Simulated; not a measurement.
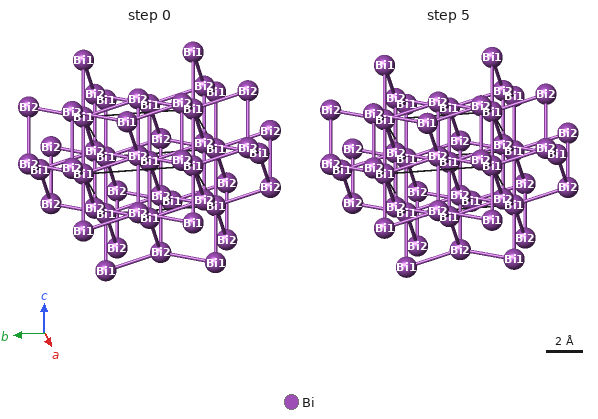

The structure of a crystal of Bi (built on the beta-tin_141 type) before (left) and after (right) a relaxation, at one scale.

The picture is a ball-and-stick view of the conventional cell (2 times the calculation's cell), seen from a free direction. Lengths and directions refer to the drawn axes.

Case: beta-tin type (I4_1/amd, No. 141).

All numbers below come from an electronic-structure code, DFT PBEsol, scalar-relativistic, plane waves, PAW.

Input
```yaml
crystal:
  lattice:
    - [-3.1846218074, 3.1846218074, 1.7372699823]
    - [3.1846218074, -3.1846218074, 1.7372699823]
    - [3.1846218074, 3.1846218074, -1.7372699823]
  atoms:
    - { symbol: Bi, position: [0.0, 0.0, 0.0] }
    - { symbol: Bi, position: [0.75, 0.25, 0.5] }
basis:
  ecutwfc: 420
kpoints:
  mp_grid: { grid: [18, 18, 18] }
hamiltonian:
  xc: pbesol
scf:
  occupations: { method: gaussian, width: 0.1 }
output:
  forces: true
  stress: true
  eigenvalues: true
relax:
  adjacent_minimum: "off"
  f_tol: 0.01
  max_steps: 80
  cell: { stress_tol: 0.05 }
```

Question: Describe what moved and what it gained.

Answer: The atoms keep their places relative to the cell (all moves are under 0.005 Å). The drawn cell changes as follows: a = b 6.369 → 6.252 Å (−1.8 %), c 3.475 → 3.312 Å (−4.7 %); the volume changes by −8.2 %. Near-neighbour distances that change, for instance: Bi1–Bi1 3.475 → 3.312 Å, Bi1–Bi2 3.301 → 3.234 Å. The space group stays I4_1/amd (No. 141). After 4 accepted moves (5 points after the start) the energy has fallen by 40.3 meV per atom. All forces vanish by symmetry, so only the cell relaxes. Pressure: −3.81 GPa at the start and 0.00 GPa at the end. The SCF was repeated once at an unchanged geometry on a basis and grid sized afresh for the cell, which shifted the energy by 0.5 meV per atom at most.

Cost: the PBEsol cell relaxation behind this (2 atoms in its input) took 3.6 min on one thread (processor not recorded). The program was a development build.
